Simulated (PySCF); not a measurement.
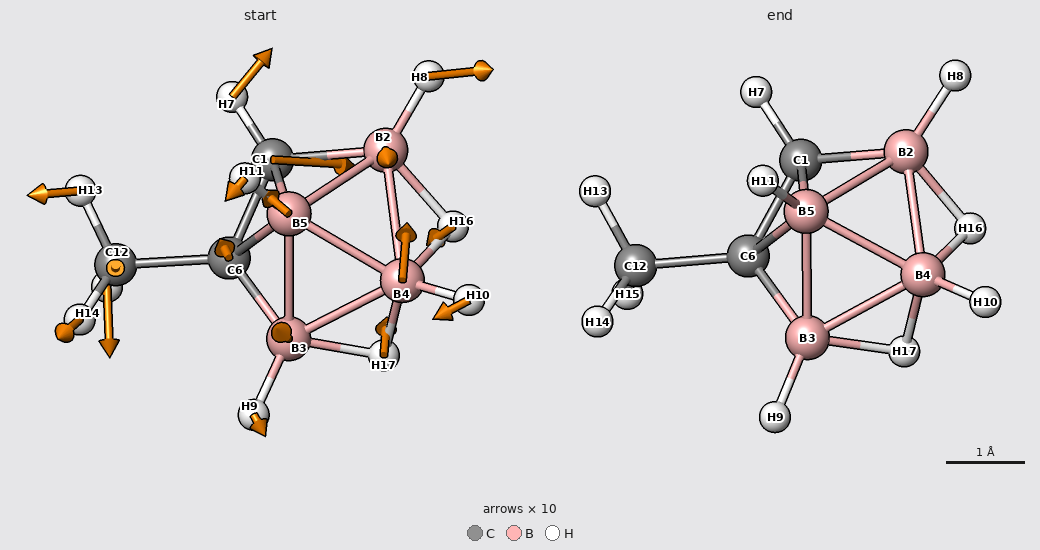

The structure of C3H10B4 before (left) and after (right) a relaxation, at one scale. The orange arrows give the displacements, magnified 10 times.

A ball-and-stick model, seen at a tilt.

The start comes from GFN2-xTB. Its atoms were then displaced at random by about 0.03 Å.

Method: PySCF 2.14.0, density-fitted response routines, PBE0-D3(BJ)/def2-SVP geometry optimisation, gas phase. 

### What changed between the two?

The atom that moves furthest after the best rigid fit is C1 (0.13 Å). By element the largest moves are C 0.13 Å, H 0.13 Å, B 0.10 Å. Among the contacts that change: B2–B4 1.914 → 1.777 Å, B4–H16 1.435 → 1.348 Å, C12–H14 1.023 → 1.099 Å, B2–H8 1.126 → 1.199 Å. Among the angles between lasting bonds that change: B3–B4–H10 138.7° → 128.6°, B5–C1–H7 133.9° → 124.8°, C1–B5–H11 119.5° → 127.6°. The energy falls by 77.4 kJ/mol in 9 geometry steps.

Time and hardware: the PBE0-D3(BJ)/def2-SVP geometry optimisation behind this (17 atoms in its input) took 77 s (wall time) on one thread of Intel Xeon Platinum 8488C, with a peak memory of 0.66 GiB. The host was shared with other jobs.
